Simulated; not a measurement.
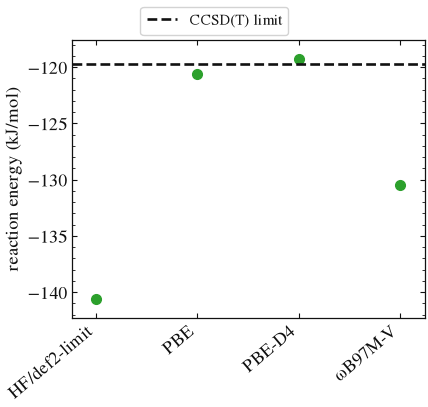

Electronic reaction energy of BSbH₄Te ([BH2][SbH][TeH]) + GeH₃OF ([OH][GeH2][F]) → SbH₃Te ([SbH2][TeH]) + BGeH₄OF (B[O][GeH2][F]) (SMILES in brackets) at several levels (functionals in def2-TZVPP unless a basis is named), isolated molecules at PBE0-D4 triple-zeta geometries, minima by their frequencies, no zero-point or thermal terms. The line is frozen-core CCSD(T) at the basis limit (MP2 extrapolated from triple and quadruple zeta, plus CCSD(T) less MP2 in a smaller set). No dispersion term is added to PBE. Core potentials past Kr. The limit lies 5.9 kJ/mol from CCSD(T)/def2-TZVPP, so the line itself is uncertain by a part of that.

Q: Which level comes closest to the line (CCSD(T) limit), and which misses most?

A: Closest PBE-D4 (−119.3 kJ/mol), against −119.7 kJ/mol; farthest HF/def2-limit (−140.6 kJ/mol).

Q: What range do the values span, the line included?

A: From −140.6 kJ/mol (HF/def2-limit) to −119.3 kJ/mol (PBE-D4).

Known limits of this run: no scalar relativity up to krypton; outer-core shells are correlated without core-valence functions, which makes the correlated values less sure; spin-orbit coupling is left out, and with Sb and Te it can shift these values; one conformer of each flexible molecule.
